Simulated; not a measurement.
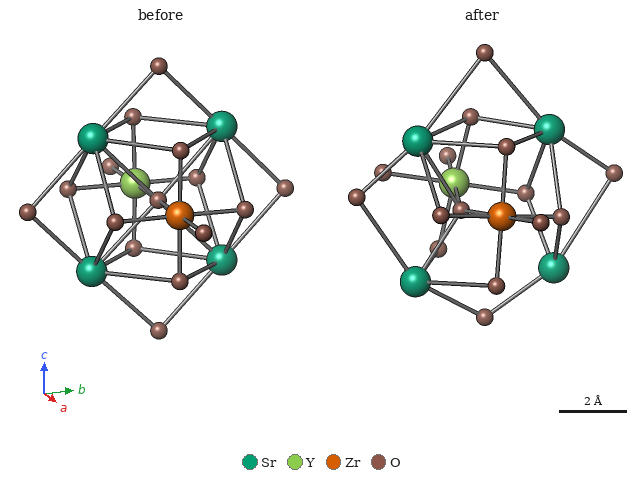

The structure of a defect cell of composition Sr8YZr6O24 before (left) and after (right) a relaxation, at one scale.

A ball-and-stick model of the atoms within 4.2 Å of the atom that moves most (axes of the cell of the calculation), seen slightly off an axis.

All numbers below come from an electronic-structure code, DFT, PBEsol, PAW, plane waves. (plane-wave cutoff 420 eV; k-point mesh 1 × 1 × 1; mesh shifted by (0.25, 0.25, 0.25); collinear spin; atoms relaxed in a fixed cell; force threshold 0.03 eV/Å; at most 80 steps)

Describe what moved and what it gained.

The atom that moves furthest is an O atom (0.65 Å roughly along [0 −3 −1]). By element the largest moves are O 0.65 Å, Sr 0.45 Å, Y 0.06 Å, Zr 0.05 Å. The lattice vectors keep their values. Some distances before and after: O–Sr 2.923 → 3.839 Å, O–Sr 2.893 → 3.777 Å, O–Sr 2.942 → 3.615 Å, O–Sr 2.915 → 3.586 Å. Near contacts open: O–Sr (2.89 → 3.78 Å), O–Sr (2.92 → 3.84 Å). Among the angles between lasting bonds that change: Y–O–Zr 179.1° → 146.3°, Sr–O–Sr 89.7° → 113.9°, Sr–O–Y 88.8° → 103.8°. After 16 accepted moves (17 points after the start) the energy has fallen by 4.258 eV per cell of the calculation. The largest force component goes from 4.7 to 0.01 eV/Å. The line search rejected the trial step at point 16 of the run, counted from 0.

Limits of the set-up: the periodic images lie only 8.3 Å apart, so the values are limited by the cell's size.

A run of the PBEsol relaxation behind this (39 atoms in its input) took 2.4 min (wall time) on 8 threads of Intel Xeon Platinum 8259CL. Command: `dft run in.yaml --threads 8 --pin off --max-ram 13300MiB --runs-dir r --events-out ev --progress --plain`. The host was shared, so the time is rough. The program was a development build.
